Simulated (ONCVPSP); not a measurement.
# Run report: Nb, pseudopotential generation

- system: niobium (Nb, Z = 41), core [Kr], reference valence 4d3 (an ion of charge +2), valence charge 5.
- method: ONCV potential, LDA (Perdew-Wang 92), scalar-relativistic, made with ONCVPSP 4.0.1

**Input**
```
# ATOM AND REFERENCE CONFIGURATION
# atsym  z   nc   nv     iexc    psfile
  Nb 41.00    8    1  -001012      upf
#
#   n    l    f
    1    0    2.00
    2    0    2.00
    2    1    6.00
    3    0    2.00
    3    1    6.00
    3    2   10.00
    4    0    2.00
    4    1    6.00
    4    2    3.00
#
# PSEUDOPOTENTIAL AND OPTIMIZATION
# lmax
    2
#
#   l,   rc,      ep,       ncon, nbas, qcut
    0    1.95    0.39    3    6    3.20
    1    2.40    0.44    4    7    4.20
    2    2.50    0.00    5    9    5.40
#
# LOCAL POTENTIAL
# lloc, lpopt,  rc(5),   dvloc0
    4    5    1.75    6.00
#
# VANDERBILT-KLEINMAN-BYLANDER PROJECTORs
# l, nproj, debl
    0    2    2.40
    1    2    0.80
    2    1    3.20
#
# MODEL CORE CHARGE
# icmod, fcfact, rcfact
    0    0.00    0.00
#
# LOG DERIVATIVE ANALYSIS
# epsh1, epsh2, depsh
   -2.00    5.00    0.02
#
# OUTPUT GRID
# rlmax, drl
    6.00    0.01
#
# TEST CONFIGURATIONS
# ncnf
    4
# nvcnf
#   n    l    f
    2
    4    2    4.00
    5    0    1.00
#
    1
    4    2    4.00
#
    1
    4    2    2.00
#
    2
    4    2    4.00
    5    1    1.00
#
```

Run as:
```bash
oncvpsp.x < Nb.dat > Nb.out
```

**Output (extracts)**
```
ONCVPSP  (Optimized Norm-Conservinng Vanderbilt PSeudopotential)
scalar-relativistic version 4.0.1

#   n    l    f        energy (Ha)
    1    0    2.00    -6.9087391E+02
    2    0    2.00    -9.7222824E+01
    2    1    6.00    -8.6949058E+01
    3    0    2.00    -1.6744008E+01
    3    1    6.00    -1.3386070E+01
    3    2   10.00    -7.8781769E+00
    4    0    2.00    -2.7935943E+00
    4    1    6.00    -1.9116487E+00
    4    2    3.00    -7.1012497E-01

Reference configufation results
  iterations    24
  all-electron total energy (Ha)   -3.81476755D+03

Begin loop to  construct optimized pseudo wave functions
and semi-local pseudopoentials for all angular momenta

WARNING wellstate: moderately localized bound state found for n= 5 l=  0
WARNING scattering state with energy  0.05000000
WARNING will be used for the first projector

   Wellstate for l =  0  n =  6
     eigenvalue =   0.0500
     asymptotic potential =   0.5500
     half-point radius =  4.9120

   Wellstate for l =  0  n =  7
     eigenvalue =   2.4500
     asymptotic potential =   2.9500
     half-point radius =  3.4510

Calculating optimized projector #   1

 for l=   0

    Fraction of norm inside rc  0.079577
    Optimizing pswf for qcut=   3.20 a_B^-1,  ecut=   5.13 Ha
    Residual kinetic energy error=  8.27D-04 Ha
 ERROR pspot:  first pseudo wave function has node,          program will stop
 ERROR pspot: try changing psp parameters for this l
```

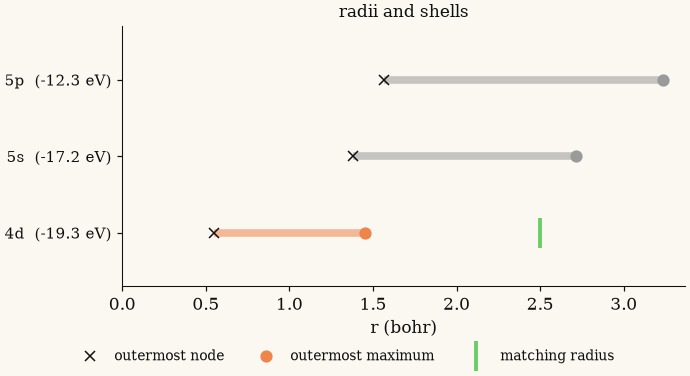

**Figure 1.** Outer shells of the all-electron reference atom: each bar runs from the outermost node (or the nucleus) to the outermost maximum of u(r); the tick is the radius chosen for the pseudo-wave. Shells without a tick have no pseudo-wave of their own. Levels, nodes and maxima are from ld1.x, scalar-relativistic.

- Radii against the shells: 4d: 2.50 bohr, outside the maximum.

**Outcome**

- outcome: ended with an error
- hardware: 1 CPU thread, shared host

**What went wrong**

The generator stopped with the message “ERROR pspot: first pseudo wave function has node, program will stop”. In words: the optimised pseudo-wave of the first projector has a node, so the radial equation cannot be inverted for a potential. It was at work on the s channel when it stopped.

The ONCVPSP run behind this lasted 0.36 s of wall time on one thread (processor not recorded).
